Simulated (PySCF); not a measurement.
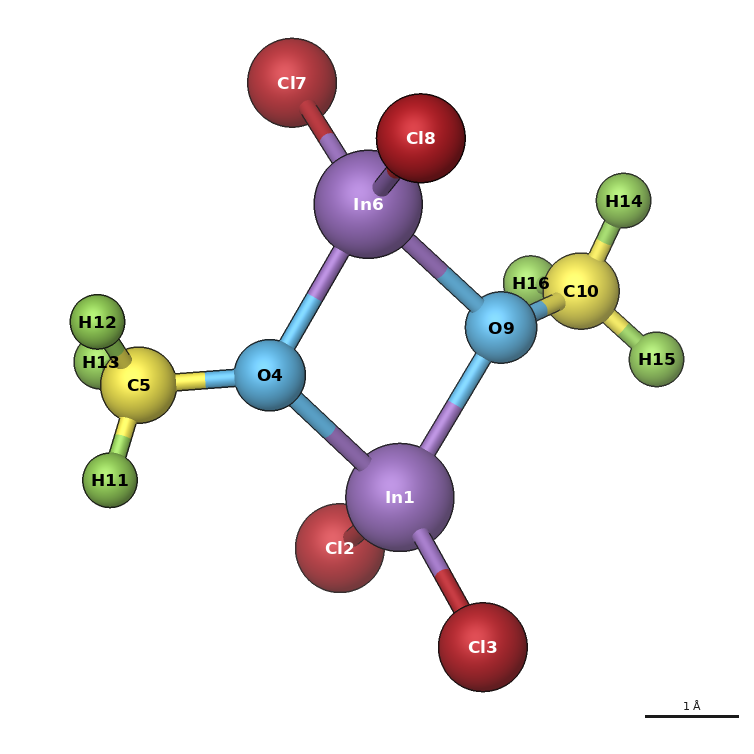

Atoms carry their numbers in the input. The computed structure is the end point of a PBE0-D3(BJ)/def2-SVP optimisation. No frequency run is at hand to confirm it as a minimum.

> Describe the coordination of atom 5.

C5 has 4 neighbours (O4 at 1.42, H11 at 1.10, H12 at 1.10, H13 at 1.10 Å); the arrangement is tetrahedral.

> How are the neighbours of atom 10 arranged?

C10 has 4 neighbours (O9 at 1.42, H14 at 1.10, H15 at 1.10, H16 at 1.10 Å); the arrangement is tetrahedral.

> What is the dihedral angle Cl2–In1–O9–In6?

107° in size, that is anticlinal.

The PBE0-D3(BJ)/def2-SVP geometry optimisation behind this (16 atoms in its input) took 10 min of wall time on one thread of Arm Neoverse V1, with a peak memory of 1.4 GiB. The host was shared, so the time is rough.
